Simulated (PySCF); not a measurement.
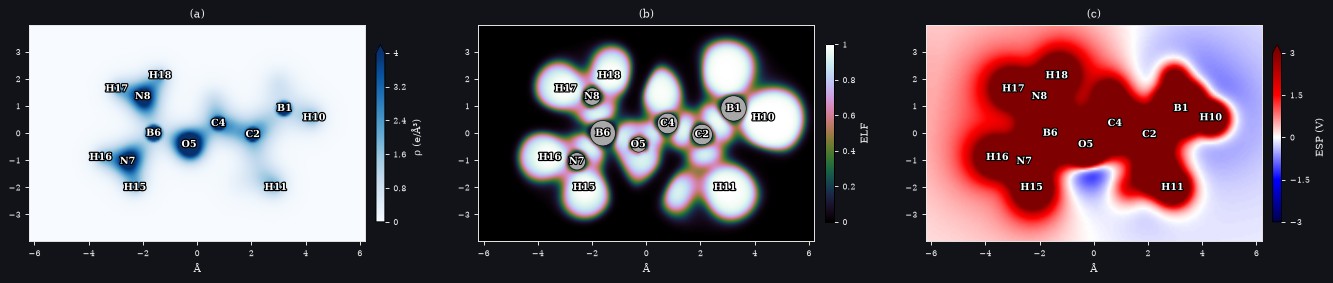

C₃H₁₀B₂N₂O (SMILES B/C(C)=C/OB(N)N). (a) total electron density; (b) electron localisation function; (c) electrostatic potential on the plane of atoms B6, N7 and H16. Grey discs cover the atomic cores in the ELF map.

Geometry: GFN2-xTB.

Method: CAM-B3LYP/def2-SVPD, SCF density, gas phase in PySCF.

The calculation's input:

```
{"job": {"kind": "uv", "xc": "CAM-B3LYP", "basis": "def2-SVPD", "nstates": 8, "ntriplets": 3}, "charge": 0, "multiplicity": 1}
B     -2.661309    -1.394950    -0.190577
C     -1.663061    -0.247695    -0.063317
C     -2.118355     1.191450    -0.054472
C     -0.340314    -0.512625     0.039843
O      0.600508     0.425521     0.171580
B      1.971570     0.213954     0.124613
N      2.758469     1.320235     0.495368
N      2.561561    -1.001662    -0.276712
H     -2.282443    -2.503896    -0.197028
H     -3.807392    -1.175776    -0.285832
H     -2.788670     1.366569     0.785863
H     -2.667709     1.416665    -0.967284
H     -1.270035     1.866753     0.023423
H     -0.002604    -1.546101     0.037775
H      2.345218     2.184387     0.790282
H      3.760040     1.330461     0.480558
H      3.553783    -1.132153    -0.322633
H      2.041987    -1.794820    -0.603106
```

Launched as:

```sh
OMP_NUM_THREADS=1 python probes_run.py task.json out
```

Question: What do the fields say about this system?

Answer: The plane passes through B, C, O, N and H nuclei. C–O (1.34 Å): the density is about 2.4 e/Å³ at the midpoint; the ELF peaks at about 0.90 between the atoms, as expected for a shared but strongly polarised pair. C–C (1.35 Å): ρ at the midpoint is about 2.3 e/Å³; the ELF peaks at about 0.95 between the atoms (localised, covalent bonding). B–O (1.39 Å): the density is about 2 e/Å³ at the midpoint; the ELF peaks at about 0.90 between the atoms: a shared but strongly polarised pair. B–N (1.41 Å): ρ at the midpoint is about 1.9 e/Å³; the ELF peaks at about 0.95 between the atoms: a polar covalent bond. C–B (1.53 Å): ρ at the midpoint is about 1.5 e/Å³; the ELF peaks at about 0.95 between the atoms: localised, covalent bonding. The ELF also peaks beside O5, away from the bonds: lone-pair regions. Outside the dense part of the molecule the potential is most negative (−1.1 V) near O5.

Cost: the TDDFT CAM-B3LYP/def2-SVPD run behind this (18 atoms in its input) took 64 s of wall time on one thread of Arm Neoverse V2, with a peak memory of 1.1 GiB. The host was shared with other jobs.
